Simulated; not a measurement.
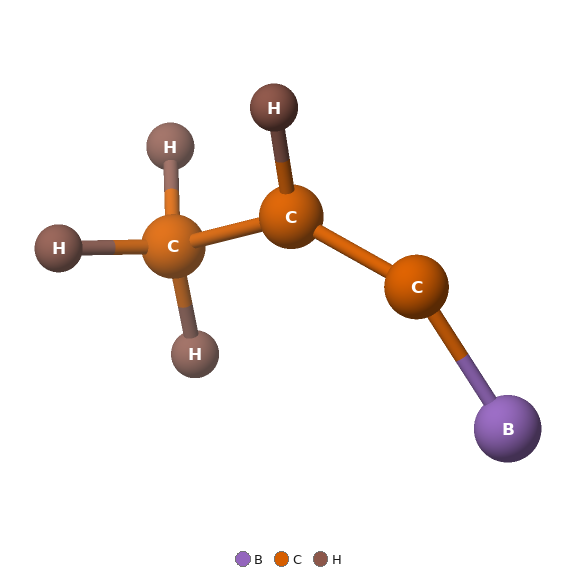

Figure made from data computed with an electronic-structure code.

A ball-and-stick model of a molecule. Every bond is drawn as one stick, whatever its order.

State: charge +1, singlet.

Give the formula.

Answer. C₃H₄B⁺, 8 atoms: 3 carbon, 4 hydrogen and 1 boron.

How many atoms are distinct by symmetry?

Answer. 7: 1 B, 1 C, 1 C, 1 C, 1 H, 2 H, 1 H.

Which point group does it belong to?

Answer. Cs.

Count the bonded pairs by element.

Answer. 4 C–H, 2 C–C, 1 C–B. Sticks follow a distance rule.

Run time: the run behind this (8 atoms in its input) needed 9.5 s (wall time) on 2 threads of Arm Neoverse V1. The host was shared, and the program was a development build.
